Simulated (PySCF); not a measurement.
# C5H7F: core binding energies at several levels of theory

How much do the core binding energies of C5H7F (`C/C=C/C=C/F`) depend on the level of theory, and what does each level cost?

Computed with PySCF 2.14.0, with density-fitted response routines of our own, on a single molecule in the gas phase. Atoms are numbered from 0 throughout.

### 1 Starting geometry

13 atoms, charge 0, multiplicity 1; geometry from: GFN2-xTB. The atoms were then displaced at random by about 0.01 Å, so the start is not that level's minimum.

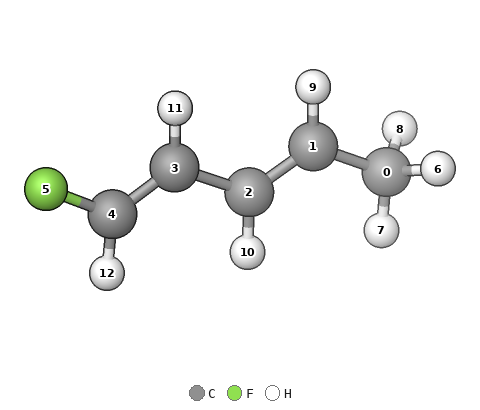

As it starts; carbon grey, fluorine green, hydrogen white, atoms numbered.

### 2 Relaxing the molecule at PBE0-D3(BJ)/def2-SVP

The job: settings as JSON, then the geometry in Å.

```
{"job": {"xc": "PBE0", "basis": "def2-SVP", "d3": "d3bj", "grid": 1, "shake": 0.01, "kind": "geom"}, "charge": 0, "multiplicity": 1}
C     -2.318060    -0.127610    -0.060100
C     -0.966030     0.391930    -0.325070
C      0.131040    -0.184660     0.120740
C      1.509740     0.322790    -0.138590
C      2.572780    -0.271490     0.313660
F      3.796460     0.228870     0.059580
H     -2.832100    -0.325230    -1.005430
H     -2.307320    -0.995860     0.541210
H     -2.926840     0.667110     0.465610
H     -0.893650     1.291170    -0.914520
H      0.079470    -1.082700     0.739630
H      1.570800     1.215940    -0.728600
H      2.589540    -1.147150     0.921540
```

Command:

```sh
OMP_NUM_THREADS=1 python probes_run.py task.json out
```

One launch serves the whole session: the jobs run in the order shown.

Standard output:

```text
step   0  E = -293.99372816  max force = 0.066288
step   1  E = -293.99827197  max force = 0.013442
step   2  E = -294.00040417  max force = 0.009173
step   3  E = -293.99965643  max force = 0.012259
step   4  E = -294.00089865  max force = 0.002911
step   5  E = -294.00058331  max force = 0.005596
step   6  E = -294.00105220  max force = 0.001291
step   7  E = -294.00108175  max force = 0.001097
step   8  E = -294.00108477  max force = 0.001130
step   9  E = -294.00111403  max force = 0.000425
step  10  E = -294.00112844  max force = 0.000212
optimisation converged
```

Run time: 54 s. Hardware: 1 thread of Arm Neoverse V1, shared host; peak memory 0.48 GiB.

The steps of the relaxation: (the energy doesn't fall at every step)

| step | energy from step 0 (eV) | largest force component (eV/Å) |
| --- | --- | --- |
| 0 | 0.0000 | 3.4087 |
| 1 | -0.1236 | 0.6912 |
| 2 | -0.1817 | 0.4717 |
| 3 | -0.1613 | 0.6304 |
| 4 | -0.1951 | 0.1497 |
| 5 | -0.1865 | 0.2878 |
| 6 | -0.1993 | 0.0664 |
| 7 | -0.2001 | 0.0564 |
| 8 | -0.2002 | 0.0581 |
| 9 | -0.2010 | 0.0219 |
| 10 | -0.2014 | 0.0109 |

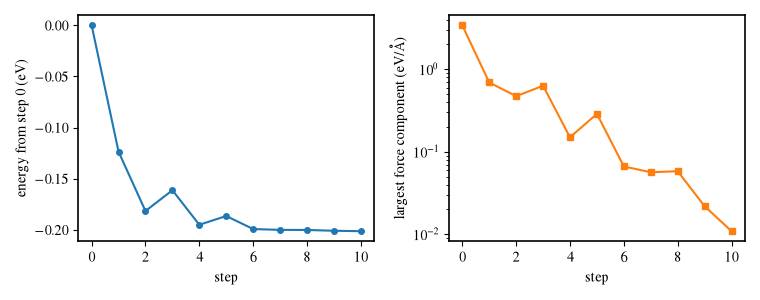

Energy and largest force along the relaxation.

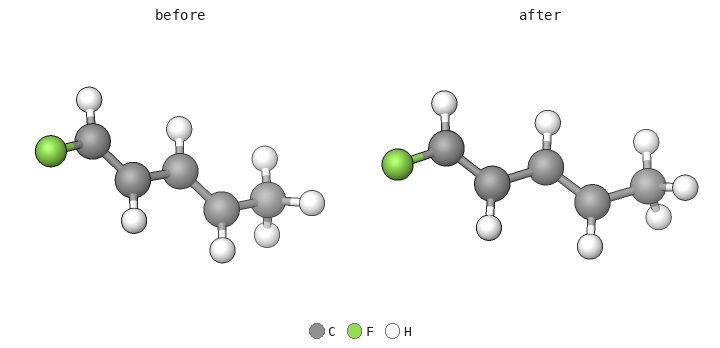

The geometry before (left) and after (right).

Close pairs (by a distance rule), those that changed most:

| bond | before (Å) | after (Å) | change (Å) |
| --- | --- | --- | --- |
| C0–H7 | 1.056 | 1.100 | +0.044 |
| C2–C3 | 1.492 | 1.450 | -0.042 |
| C3–C4 | 1.299 | 1.336 | +0.037 |
| C4–H12 | 1.066 | 1.095 | +0.029 |
| C0–H8 | 1.131 | 1.104 | -0.027 |
| C1–C2 | 1.317 | 1.343 | +0.026 |
| C3–H11 | 1.072 | 1.095 | +0.023 |
| C1–H9 | 1.078 | 1.098 | +0.020 |

The end geometry stands in the next job.

| at the end point | value |
| --- | --- |
| rotational constants (GHz, main isotopes) | 26.956, 1.187, 1.145 |
| dipole moment (D) | 1.62 |

### 3 Core holes by ΔSCF: SCAN, X2C

The job: settings as JSON, then the geometry in Å.

```
{"job": {"kind": "xps"}, "charge": 0, "multiplicity": 1}
C     -2.301532     0.221064     0.412819
C     -0.959240     0.486515    -0.176189
C      0.165613    -0.187380     0.115889
C      1.461866     0.094167    -0.468563
C      2.569084    -0.588766    -0.162982
F      3.746623    -0.311449    -0.713691
H     -3.050922     0.020709    -0.371569
H     -2.284248    -0.640054     1.097110
H     -2.670411     1.095907     0.975734
H     -0.896401     1.303864    -0.906370
H      0.116585    -1.007597     0.843838
H      1.545106     0.905814    -1.198712
H      2.616471    -1.418996     0.549386
```

Level: delta-SCF UKS SCAN, pcX-2 on the ionised atom, pcseg-1 elsewhere, spin-free X2C.

Standard output:

```text
ground state, core basis on atom 0 (C), 150 functions
  cycle   1  E = -294.46196501  |g| = 5.53e-01
  cycle   2  E = -294.35650921  |g| = 8.28e-01
  cycle   3  E = -294.51934717  |g| = 2.24e-01
  cycle   4  E = -294.53464994  |g| = 5.78e-02
  cycle   5  E = -294.53529922  |g| = 2.77e-02
  cycle   6  E = -294.53546428  |g| = 5.74e-03
  cycle   7  E = -294.53547164  |g| = 2.93e-03
  cycle   8  E = -294.53547067  |g| = 1.15e-03
  cycle   9  E = -294.53547384  |g| = 3.77e-04
  E(ground) = -294.54102563 Eh
hole in C 1s of atom 0
  cycle   1  E = -283.28769396  |g| = 1.50e+00
  cycle   2  E = -282.53920027  |g| = 1.81e+00
  cycle   3  E = -283.71434127  |g| = 4.84e-01
  cycle   4  E = -283.73318456  |g| = 4.35e-01
  cycle   5  E = -283.84559841  |g| = 7.55e-02
  cycle   6  E = -283.84678228  |g| = 5.72e-02
  cycle   7  E = -283.84852427  |g| = 1.71e-02
  cycle   8  E = -283.84866495  |g| = 5.73e-03
  cycle   9  E = -283.84868283  |g| = 3.00e-03
  cycle  10  E = -283.84868911  |g| = 1.64e-03
  cycle  11  E = -283.84869658  |g| = 9.74e-04
  cycle  12  E = -283.84870133  |g| = 8.03e-04
  cycle  13  E = -283.84870480  |g| = 6.34e-04
  cycle  14  E = -283.84870836  |g| = 3.79e-04
  E(ion) = -283.85345824 Eh   <S^2> = 0.7706   hole on atom = 1.000   binding energy = 290.824 eV
ground state, core basis on atom 1 (C), 150 functions
  cycle   1  E = -294.53780713  |g| = 5.96e-02
  cycle   2  E = -294.53757435  |g| = 3.77e-02
  cycle   3  E = -294.53749651  |g| = 3.99e-02
  cycle   4  E = -294.53790131  |g| = 1.10e-02
  cycle   5  E = -294.53793663  |g| = 1.72e-03
  cycle   6  E = -294.53793804  |g| = 3.21e-04
  E(ground) = -294.54377850 Eh
hole in C 1s of atom 1
  cycle   1  E = -283.28410820  |g| = 1.51e+00
  cycle   2  E = -281.98947070  |g| = 2.10e+00
  cycle   3  E = -283.68357074  |g| = 5.89e-01
  cycle   4  E = -283.77122842  |g| = 4.21e-01
  cycle   5  E = -283.86835928  |g| = 1.41e-01
  cycle   6  E = -283.87660544  |g| = 5.68e-02
  cycle   7  E = -283.87823737  |g| = 1.51e-02
  cycle   8  E = -283.87837089  |g| = 9.09e-03
  cycle   9  E = -283.87843219  |g| = 4.22e-03
  cycle  10  E = -283.87847096  |g| = 2.84e-03
  cycle  11  E = -283.87848804  |g| = 1.26e-03
  cycle  12  E = -283.87849195  |g| = 5.79e-04
  cycle  13  E = -283.87849304  |g| = 3.71e-04
  E(ion) = -283.88353988 Eh   <S^2> = 0.8093   hole on atom = 1.000   binding energy = 290.080 eV
ground state, core basis on atom 2 (C), 150 functions
  cycle   1  E = -294.53763098  |g| = 6.10e-02
  cycle   2  E = -294.53699550  |g| = 5.47e-02
  cycle   3  E = -294.53722554  |g| = 4.49e-02
  cycle   4  E = -294.53778963  |g| = 9.83e-03
  cycle   5  E = -294.53781761  |g| = 2.15e-03
  cycle   6  E = -294.53781903  |g| = 4.53e-04
  E(ground) = -294.54376448 Eh
hole in C 1s of atom 2
  cycle   1  E = -283.28242281  |g| = 1.51e+00
  cycle   2  E = -282.32982584  |g| = 1.98e+00
  cycle   3  E = -283.74038056  |g| = 5.03e-01
  cycle   4  E = -283.80143617  |g| = 3.60e-01
  cycle   5  E = -283.85731361  |g| = 1.04e-01
  cycle   6  E = -283.86114137  |g| = 4.11e-02
  cycle   7  E = -283.86193019  |g| = 2.06e-02
  cycle   8  E = -283.86223380  |g| = 1.09e-02
  cycle   9  E = -283.86236563  |g| = 6.10e-03
  cycle  10  E = -283.86243992  |g| = 5.09e-03
  cycle  11  E = -283.86253117  |g| = 3.05e-03
  cycle  12  E = -283.86255704  |g| = 1.70e-03
  cycle  13  E = -283.86256565  |g| = 8.51e-04
  cycle  14  E = -283.86256857  |g| = 4.53e-04
  E(ion) = -283.86758085 Eh   <S^2> = 0.8363   hole on atom = 1.000   binding energy = 290.514 eV
ground state, core basis on atom 3 (C), 150 functions
  cycle   1  E = -294.53836955  |g| = 5.99e-02
  cycle   2  E = -294.53793343  |g| = 4.57e-02
  cycle   3  E = -294.53787738  |g| = 4.59e-02
  cycle   4  E = -294.53848015  |g| = 1.07e-02
  cycle   5  E = -294.53851298  |g| = 8.97e-04
  cycle   6  E = -294.53851347  |g| = 4.67e-04
  E(ground) = -294.54463592 Eh
hole in C 1s of atom 3
  cycle   1  E = -283.28401396  |g| = 1.51e+00
  cycle   2  E = -282.32634867  |g| = 2.00e+00
  cycle   3  E = -283.70314112  |g| = 6.06e-01
  cycle   4  E = -283.80522619  |g| = 3.64e-01
  cycle   5  E = -283.85495776  |g| = 8.11e-02
  cycle   6  E = -283.85721899  |g| = 3.52e-02
  cycle   7  E = -283.85778554  |g| = 2.14e-02
  cycle   8  E = -283.85811582  |g| = 9.51e-03
  cycle   9  E = -283.85826742  |g| = 6.85e-03
  cycle  10  E = -283.85836391  |g| = 5.11e-03
  cycle  11  E = -283.85850477  |g| = 3.43e-03
  cycle  12  E = -283.85853050  |g| = 1.92e-03
  cycle  13  E = -283.85855264  |g| = 1.05e-03
  cycle  14  E = -283.85855485  |g| = 6.56e-04
  cycle  15  E = -283.85855551  |g| = 2.10e-04
  E(ion) = -283.86414126 Eh   <S^2> = 0.8510   hole on atom = 1.000   binding energy = 290.631 eV
ground state, core basis on atom 4 (C), 150 functions
  cycle   1  E = -294.54108361  |g| = 5.85e-02
  cycle   2  E = -294.54093778  |g| = 3.12e-02
  cycle   3  E = -294.54076614  |g| = 4.04e-02
  cycle   4  E = -294.54115173  |g| = 7.23e-03
  cycle   5  E = -294.54116870  |g| = 1.61e-03
  cycle   6  E = -294.54116700  |g| = 6.09e-04
  cycle   7  E = -294.54116667  |g| = 7.62e-05
  E(ground) = -294.54751742 Eh
hole in C 1s of atom 4
  cycle   1  E = -283.21331350  |g| = 1.51e+00
  cycle   2  E = -278.31176225  |g| = 2.89e+00
  cycle   3  E = -281.93940300  |g| = 1.77e+00
  cycle   4  E = -283.69599300  |g| = 5.05e-01
  cycle   5  E = -283.73031364  |g| = 3.65e-01
  cycle   6  E = -283.78905934  |g| = 1.57e-01
  cycle   7  E = -283.80177043  |g| = 3.58e-02
  cycle   8  E = -283.80240256  |g| = 1.46e-02
  cycle   9  E = -283.80253961  |g| = 5.67e-03
  cycle  10  E = -283.80257520  |g| = 3.76e-03
  cycle  11  E = -283.80259821  |g| = 1.90e-03
  cycle  12  E = -283.80260796  |g| = 1.20e-03
  cycle  13  E = -283.80261087  |g| = 7.21e-04
  cycle  14  E = -283.80261160  |g| = 3.47e-04
  E(ion) = -283.80940168 Eh   <S^2> = 0.8004   hole on atom = 1.000   binding energy = 292.199 eV
ground state, core basis on atom 5 (F), 150 functions
  cycle   1  E = -294.58161444  |g| = 1.19e-01
  cycle   2  E = -294.58021708  |g| = 8.99e-02
  cycle   3  E = -294.57992151  |g| = 9.16e-02
  cycle   4  E = -294.58186119  |g| = 1.60e-02
  cycle   5  E = -294.58192623  |g| = 1.32e-03
  cycle   6  E = -294.58192783  |g| = 7.20e-04
  cycle   7  E = -294.58192657  |g| = 1.90e-04
  E(ground) = -294.58985795 Eh
hole in F 1s of atom 5
  cycle   1  E = -268.21007409  |g| = 2.58e+00
  cycle   2  E = -266.28413474  |g| = 2.65e+00
  cycle   3  E = -267.66370315  |g| = 1.43e+00
  cycle   4  E = -268.93164118  |g| = 5.67e-01
  cycle   5  E = -269.05355320  |g| = 3.19e-01
  cycle   6  E = -269.09999170  |g| = 1.62e-01
  cycle   7  E = -269.11368339  |g| = 2.31e-02
  cycle   8  E = -269.11393629  |g| = 1.37e-02
  cycle   9  E = -269.11402939  |g| = 3.34e-03
  cycle  10  E = -269.11403501  |g| = 1.66e-03
  cycle  11  E = -269.11403682  |g| = 5.16e-04
  cycle  12  E = -269.11403621  |g| = 3.21e-04
  E(ion) = -269.12835371 Eh   <S^2> = 0.7570   hole on atom = 1.000   binding energy = 692.843 eV
```

Wall time 44 s (1 thread of Arm Neoverse V1, shared host); peak memory 0.5 GiB.

The holes in one table. −ε is the ground-state orbital energy:

| hole | stands for | environment | ΔSCF (eV) | −ε (eV) | ⟨S²⟩ |
| --- | --- | --- | --- | --- | --- |
| C1s on C0 | C0 | allylic methyl carbon | 290.82 | 273.7 | 0.771 |
| C1s on C1 | C1 | alkene CH | 290.08 | 273.9 | 0.809 |
| C1s on C2 | C2 | alkene CH | 290.51 | 273.9 | 0.836 |
| C1s on C3 | C3 | alkene CH | 290.63 (doubtful) | 273.9 | 0.851 |
| C1s on C4 | C4 | alkene CH bonded to F | 292.20 | 275.9 | 0.800 |
| F1s on F5 | F5 | vinylic fluorine | 692.84 | 667.2 | 0.757 |

Doubtful: the ion did not converge, its hole moved, or its ⟨S²⟩ is well above 0.75. Rows just under that mark are hardly safer.

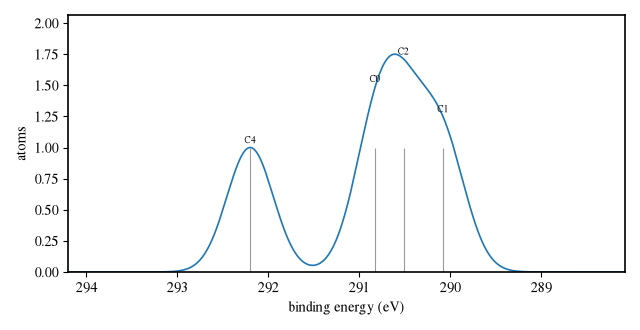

The C1s photoelectron lines, weighted by the number of atoms. Only 4 of the 5 C atoms are covered by sound results. Lines are broadened to a width of 0.60 eV (Gaussian).

### 4 X-ray photoelectron lines: B3LYP, X2C

Settings changed since step 3:

```diff
@@ -1,2 +1,2 @@
-{"job": {"kind": "xps"}, "charge": 0, "multiplicity": 1}
+{"job": {"kind": "xps", "xc": "B3LYP"}, "charge": 0, "multiplicity": 1}
 C     -2.301532     0.221064     0.412819
```

Level: delta-SCF UKS B3LYP, pcX-2 on the ionised atom, pcseg-1 elsewhere, spin-free X2C.

Standard output:

```text
ground state, core basis on atom 0 (C), 150 functions
  cycle   1  E = -294.61435066  |g| = 5.04e-01
  cycle   2  E = -294.55167434  |g| = 7.23e-01
  cycle   3  E = -294.66785415  |g| = 1.27e-01
  cycle   4  E = -294.67198505  |g| = 4.51e-02
  cycle   5  E = -294.67242667  |g| = 1.53e-02
  cycle   6  E = -294.67247647  |g| = 3.42e-03
  cycle   7  E = -294.67247930  |g| = 1.21e-03
  cycle   8  E = -294.67248047  |g| = 2.79e-04
  E(ground) = -294.67233709 Eh
hole in C 1s of atom 0
  cycle   1  E = -283.42784897  |g| = 1.51e+00
  cycle   2  E = -282.94262788  |g| = 1.69e+00
  cycle   3  E = -283.92670796  |g| = 3.31e-01
  cycle   4  E = -283.94543769  |g| = 2.53e-01
  cycle   5  E = -283.98024112  |g| = 3.02e-02
  cycle   6  E = -283.98059956  |g| = 1.41e-02
  cycle   7  E = -283.98069764  |g| = 4.91e-03
  cycle   8  E = -283.98071063  |g| = 1.72e-03
  cycle   9  E = -283.98071257  |g| = 8.22e-04
  cycle  10  E = -283.98071349  |g| = 4.75e-04
  E(ion) = -283.98061051 Eh   <S^2> = 0.7596   hole on atom = 1.000   binding energy = 290.937 eV
ground state, core basis on atom 1 (C), 150 functions
  cycle   1  E = -294.67467670  |g| = 4.31e-02
  cycle   2  E = -294.67456084  |g| = 2.60e-02
  cycle   3  E = -294.67455053  |g| = 2.63e-02
  cycle   4  E = -294.67473378  |g| = 3.36e-03
  cycle   5  E = -294.67473601  |g| = 3.57e-04
  E(ground) = -294.67454792 Eh
hole in C 1s of atom 1
  cycle   1  E = -283.42453142  |g| = 1.52e+00
  cycle   2  E = -282.37689465  |g| = 2.02e+00
  cycle   3  E = -283.89490177  |g| = 4.58e-01
  cycle   4  E = -283.95685136  |g| = 3.01e-01
  cycle   5  E = -284.00592365  |g| = 8.34e-02
  cycle   6  E = -284.00890470  |g| = 2.66e-02
  cycle   7  E = -284.00928796  |g| = 7.05e-03
  cycle   8  E = -284.00931918  |g| = 3.84e-03
  cycle   9  E = -284.00933208  |g| = 1.64e-03
  cycle  10  E = -284.00934062  |g| = 1.18e-03
  cycle  11  E = -284.00934280  |g| = 2.84e-04
  E(ion) = -284.00911993 Eh   <S^2> = 0.7757   hole on atom = 1.000   binding energy = 290.221 eV
ground state, core basis on atom 2 (C), 150 functions
  cycle   1  E = -294.67468190  |g| = 4.42e-02
  cycle   2  E = -294.67449736  |g| = 3.28e-02
  cycle   3  E = -294.67460801  |g| = 2.48e-02
  cycle   4  E = -294.67476483  |g| = 3.37e-03
  cycle   5  E = -294.67476742  |g| = 5.33e-04
  cycle   6  E = -294.67476704  |g| = 1.60e-04
  E(ground) = -294.67454685 Eh
hole in C 1s of atom 2
  cycle   1  E = -283.42363015  |g| = 1.52e+00
  cycle   2  E = -282.68490916  |g| = 1.88e+00
  cycle   3  E = -283.92401919  |g| = 3.89e-01
  cycle   4  E = -283.96615669  |g| = 2.43e-01
  cycle   5  E = -283.99257397  |g| = 5.14e-02
  cycle   6  E = -283.99365054  |g| = 1.47e-02
  cycle   7  E = -283.99376592  |g| = 5.18e-03
  cycle   8  E = -283.99379350  |g| = 3.24e-03
  cycle   9  E = -283.99381304  |g| = 1.68e-03
  cycle  10  E = -283.99382286  |g| = 1.51e-03
  cycle  11  E = -283.99382653  |g| = 4.44e-04
  E(ion) = -283.99359658 Eh   <S^2> = 0.7747   hole on atom = 1.000   binding energy = 290.643 eV
ground state, core basis on atom 3 (C), 150 functions
  cycle   1  E = -294.67535790  |g| = 4.34e-02
  cycle   2  E = -294.67531270  |g| = 2.14e-02
  cycle   3  E = -294.67532936  |g| = 1.97e-02
  cycle   4  E = -294.67541494  |g| = 4.19e-03
  cycle   5  E = -294.67541741  |g| = 4.13e-04
  E(ground) = -294.67519789 Eh
hole in C 1s of atom 3
  cycle   1  E = -283.42427460  |g| = 1.52e+00
  cycle   2  E = -282.68521031  |g| = 1.89e+00
  cycle   3  E = -283.89747655  |g| = 4.70e-01
  cycle   4  E = -283.95906731  |g| = 2.77e-01
  cycle   5  E = -283.98819500  |g| = 4.83e-02
  cycle   6  E = -283.98909053  |g| = 1.43e-02
  cycle   7  E = -283.98920993  |g| = 5.25e-03
  cycle   8  E = -283.98923840  |g| = 3.24e-03
  cycle   9  E = -283.98926252  |g| = 1.64e-03
  cycle  10  E = -283.98927410  |g| = 1.76e-03
  cycle  11  E = -283.98927906  |g| = 3.91e-04
  E(ion) = -283.98907317 Eh   <S^2> = 0.7761   hole on atom = 1.000   binding energy = 290.784 eV
ground state, core basis on atom 4 (C), 150 functions
  cycle   1  E = -294.67813598  |g| = 4.86e-02
  cycle   2  E = -294.67781503  |g| = 4.56e-02
  cycle   3  E = -294.67817205  |g| = 2.19e-02
  cycle   4  E = -294.67828619  |g| = 6.60e-03
  cycle   5  E = -294.67829622  |g| = 4.94e-04
  E(ground) = -294.67810546 Eh
hole in C 1s of atom 4
  cycle   1  E = -283.35455811  |g| = 1.51e+00
  cycle   2  E = -280.33278810  |g| = 2.71e+00
  cycle   3  E = -283.60922122  |g| = 7.54e-01
  cycle   4  E = -283.83670833  |g| = 4.69e-01
  cycle   5  E = -283.93027867  |g| = 1.06e-01
  cycle   6  E = -283.93509340  |g| = 3.85e-02
  cycle   7  E = -283.93578094  |g| = 1.21e-02
  cycle   8  E = -283.93585883  |g| = 4.25e-03
  cycle   9  E = -283.93587000  |g| = 2.15e-03
  cycle  10  E = -283.93587757  |g| = 1.30e-03
  cycle  11  E = -283.93588012  |g| = 7.02e-04
  cycle  12  E = -283.93588066  |g| = 2.36e-04
  E(ion) = -283.93565956 Eh   <S^2> = 0.7749   hole on atom = 1.000   binding energy = 292.317 eV
ground state, core basis on atom 5 (F), 150 functions
  cycle   1  E = -294.72422858  |g| = 8.32e-02
  cycle   2  E = -294.72395289  |g| = 5.47e-02
  cycle   3  E = -294.72412743  |g| = 4.16e-02
  cycle   4  E = -294.72438493  |g| = 4.85e-03
  cycle   5  E = -294.72439142  |g| = 5.68e-04
  cycle   6  E = -294.72439033  |g| = 2.20e-04
  E(ground) = -294.72440187 Eh
hole in F 1s of atom 5
  cycle   1  E = -268.36460995  |g| = 2.60e+00
  cycle   2  E = -266.55862899  |g| = 2.65e+00
  cycle   3  E = -268.10700642  |g| = 1.32e+00
  cycle   4  E = -269.16853749  |g| = 4.63e-01
  cycle   5  E = -269.24493116  |g| = 2.32e-01
  cycle   6  E = -269.26804605  |g| = 1.09e-01
  cycle   7  E = -269.27403220  |g| = 1.09e-02
  cycle   8  E = -269.27408823  |g| = 4.91e-03
  cycle   9  E = -269.27410076  |g| = 7.73e-04
  cycle  10  E = -269.27410135  |g| = 2.20e-04
  E(ion) = -269.27410366 Eh   <S^2> = 0.7547   hole on atom = 1.000   binding energy = 692.538 eV
```

Run time: 47 s. Hardware: 1 thread of Arm Neoverse V1, shared host; peak memory 0.58 GiB.

The holes in one table. −ε is the ground-state orbital energy:

| hole | stands for | environment | ΔSCF (eV) | −ε (eV) | ⟨S²⟩ |
| --- | --- | --- | --- | --- | --- |
| C1s on C0 | C0 | allylic methyl carbon | 290.94 | 277.1 | 0.760 |
| C1s on C1 | C1 | alkene CH | 290.22 | 277.2 | 0.776 |
| C1s on C2 | C2 | alkene CH | 290.64 | 277.2 | 0.775 |
| C1s on C3 | C3 | alkene CH | 290.78 | 277.2 | 0.776 |
| C1s on C4 | C4 | alkene CH bonded to F | 292.32 | 279.2 | 0.775 |
| F1s on F5 | F5 | vinylic fluorine | 692.54 | 672.6 | 0.755 |

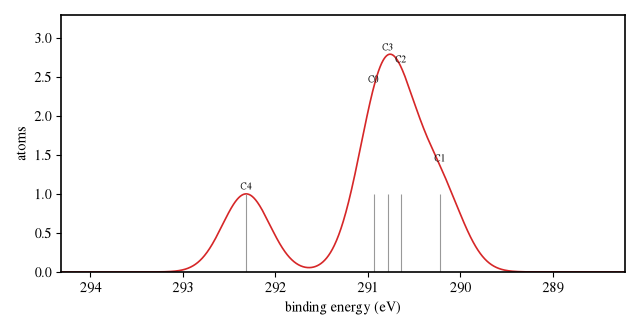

The C1s photoelectron lines, weighted by the number of atoms. Lines are broadened to a width of 0.60 eV (Gaussian).

(Continued in part 2 of 4.)
